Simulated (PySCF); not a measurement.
**C4HF5 (SMILES F/C=C(\F)C(F)=C(F)F): density, localisation and related maps**

Input

```
{"job": {"kind": "nmr", "xc": "PBE0", "basis": "pcSseg-1"}, "charge": 0, "multiplicity": 1}
F      2.995578    -0.206081     0.307688
C      1.836849     0.207336    -0.187699
C      0.660796    -0.228509     0.274388
F      0.581562    -1.116846     1.272759
C     -0.612442     0.220234    -0.263933
F     -0.523710     1.113361    -1.266179
C     -1.832849    -0.163068     0.133398
F     -2.073598    -1.025933     1.096464
F     -2.954076     0.282538    -0.398273
H      1.930772     0.921623    -0.991140
```

Launched as:

```sh
OMP_NUM_THREADS=1 python probes_run.py task.json out
```

Geometry: GFN2-xTB.

These are results of PBE0/pcSseg-1, SCF density, gas phase, non-relativistic (PySCF 2.14.0), not measurements.

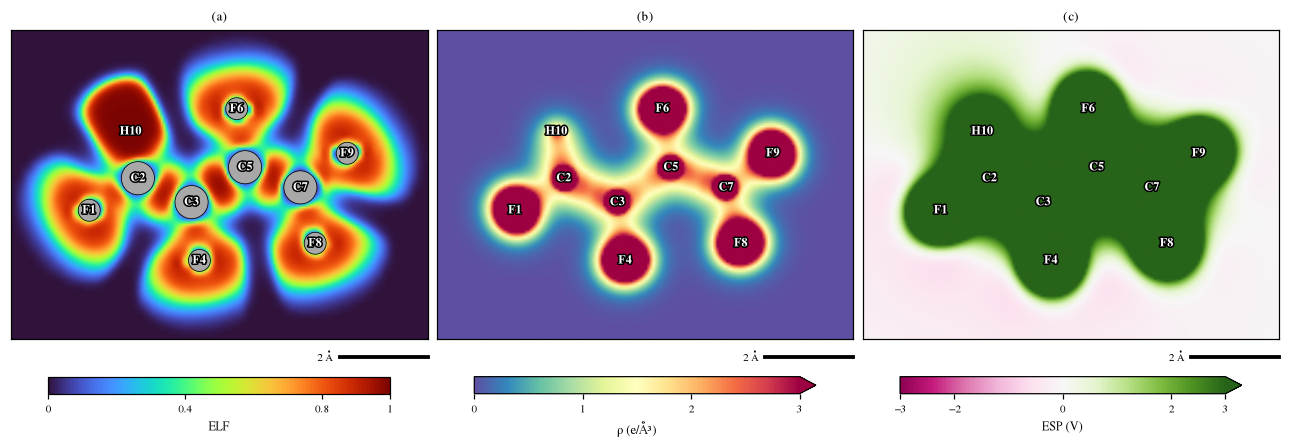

Figure 1. (a) ELF; (b) electron density; (c) molecular electrostatic potential on the molecular plane. Grey discs cover the atomic cores in the ELF map.

Question: Read the bonding off the picture.

Answer: The plane passes through F, C and H nuclei.
C–F (1.32 Å): ρ is about 2.5 e/Å³ halfway; the ELF peaks at about 0.85 between the atoms, as expected for a shared but strongly polarised pair.
C–C (1.34 Å): ρ at the midpoint is about 2.3 e/Å³; the ELF peaks at about 0.95 between the atoms: a multiple bond.
C–H (1.08 Å): ρ at the midpoint is about 2.1 e/Å³; the ELF climbs to about 1 towards the hydrogen, as it does in any bond to H: a covalent bond by its length.
C–C (1.45 Å): the density is about 1.9 e/Å³ at the midpoint; the ELF peaks at about 0.95 between the atoms; localised, covalent bonding.
The ELF also peaks beside F8, F1, F9 and F6, away from the bonds: lone-pair regions.
In this plane, outside the dense part of the molecule, the potential is most negative (−0.6 V) near F1.

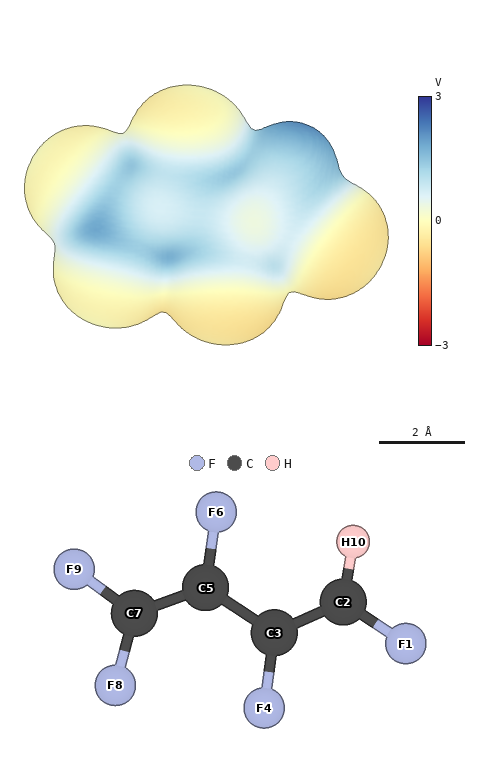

Figure 2. The electrostatic potential painted on the density surface at 0.004 e/bohr³, seen across its widest extent; the colour scale runs from red (negative) to blue (positive). The bare structure is drawn below in the same view.

Question: Where is the surface potential most negative and most positive?

Answer: The most negative region (about −0.6 V, or −14 kcal/mol for a unit charge) lies over F1 and F4, the most positive (about +2.0 V, or +46 kcal/mol for a unit charge) over H10.

Question: How polar is the molecule by this calculation?

Answer: Its dipole moment is 1.12 D.

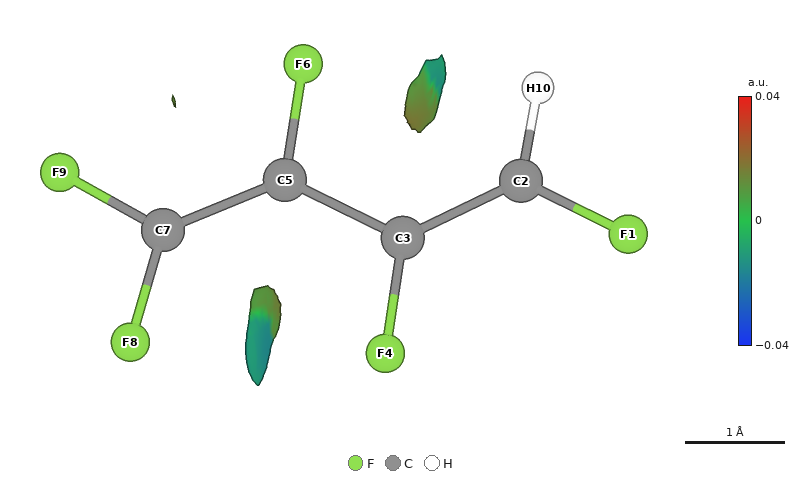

Figure 3. Non-covalent interaction (NCI) plot: the surface where the reduced density gradient is 0.6, for densities under 0.05 a.u., coloured by sign(λ₂)ρ; seen at a tilt.

Question: Which non-covalent interactions does the plot reveal?

Answer:
- Between F4 and C3 on one side and F8 and C7 on the other: a weak contact, attractive (blue-green) on one side and crowded (olive to red) on the other
- Between C2 and H10 on one side and F6 and C5 on the other: a weak contact, attractive (blue-green) on one side and crowded (olive to red) on the other

Timing: the PBE0/pcSseg-1 NMR shielding run behind this (10 atoms in its input) took 19 s of wall time on one thread of Arm Neoverse V2, with a peak memory of 0.72 GiB. The host was shared with other jobs.
